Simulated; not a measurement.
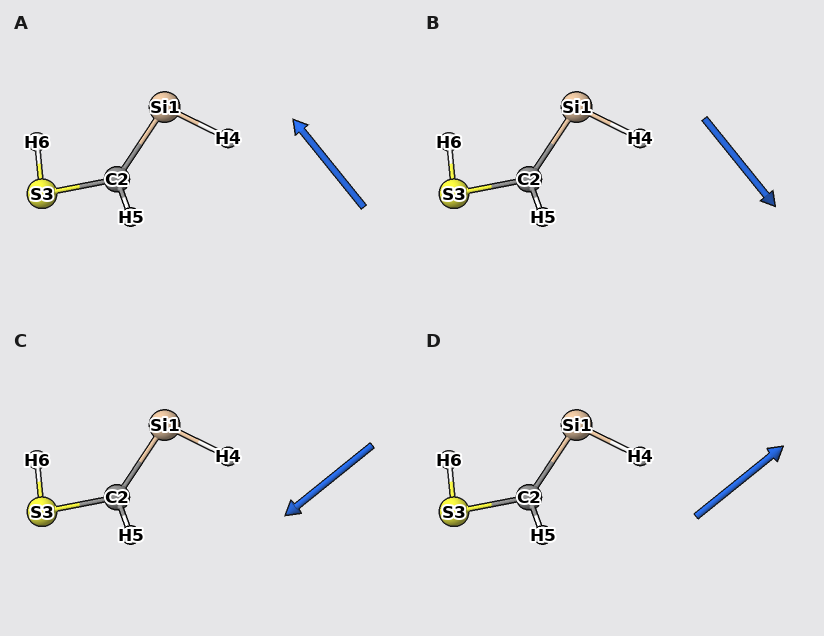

The same molecule four times, each with an arrow. State: neutral, doublet. The geometry was computed by an optimisation with PBE-D4/def2-SVP. No frequency run is at hand to confirm it as a minimum. Properties computed with UKS PBE-D4/def2-SVP.

### Which arrow points along the dipole moment, from the negative to the positive end?

C. The dipole moment is 1.59 D; it points from the side of H4 to the side of S3 (the outermost atoms at the two ends).

Timing: the run behind this (6 atoms in its input) took 15 s (wall time) on 2 threads of Intel Xeon Platinum 8488C. The host was shared, and the program was a development build.
